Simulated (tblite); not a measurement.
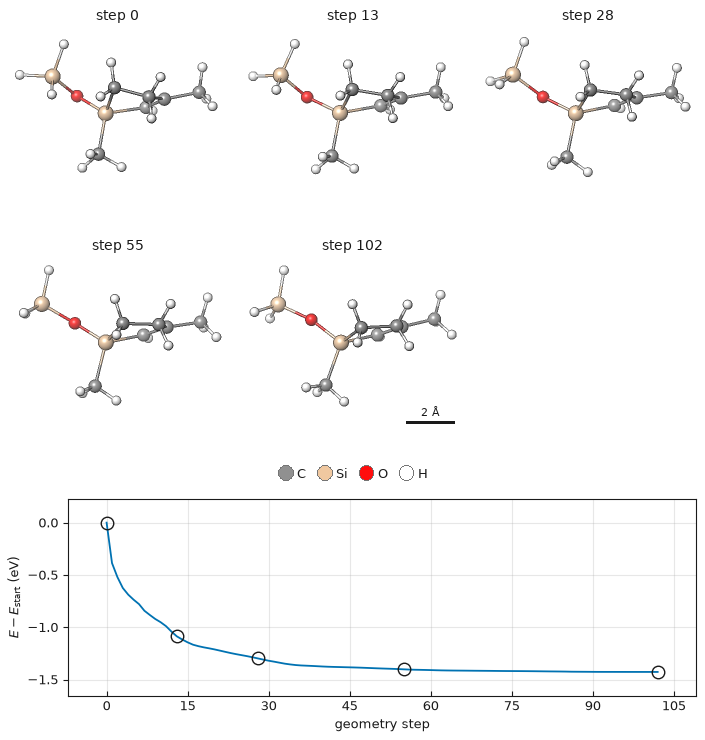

Frames of a relaxation of C₆H₁₄OSi₂, marked on the history of the run. A ball-and-stick model, seen face on.

These are results of GFN2-xTB geometry optimisation, gas phase in tblite, not measurements. 

Question: Describe the path.

Answer: After 102 geometry steps the energy has fallen by 1.428 eV. An H atom moves most after the best rigid fit: 1.64 Å. By element the largest moves are H 1.64 Å, O 1.14 Å, C 0.92 Å, Si 0.64 Å. Some distances before and after: Si–Si 2.734 → 3.225 Å, O–Si 1.732 → 1.614 Å, C–Si 1.837 → 1.901 Å, O–Si 1.679 → 1.631 Å. Among the angles between lasting bonds that change: Si–O–Si 106.5° → 167.3°, Si–C–C 95.1° → 105.7°, C–Si–O 116.9° → 107.8°. Groups turn about C–Si by about 40°, C–Si by about 20°. From step 0 to 13: an H atom moves most (0.49 Å), energy −1.087 eV. From step 13 to 28: an H atom moves most (0.57 Å), energy −0.211 eV. From step 28 to 55: an H atom moves most (0.51 Å), energy −0.104 eV. From step 55 to 102: an H atom moves most (0.51 Å), energy −0.025 eV.

Time and hardware: the GFN2-xTB geometry optimisation behind this (23 atoms in its input) took 4.2 s of wall time on one thread of Intel Xeon at 2.5 GHz, with a peak memory of 0.18 GiB. The host was shared, so the time is rough.
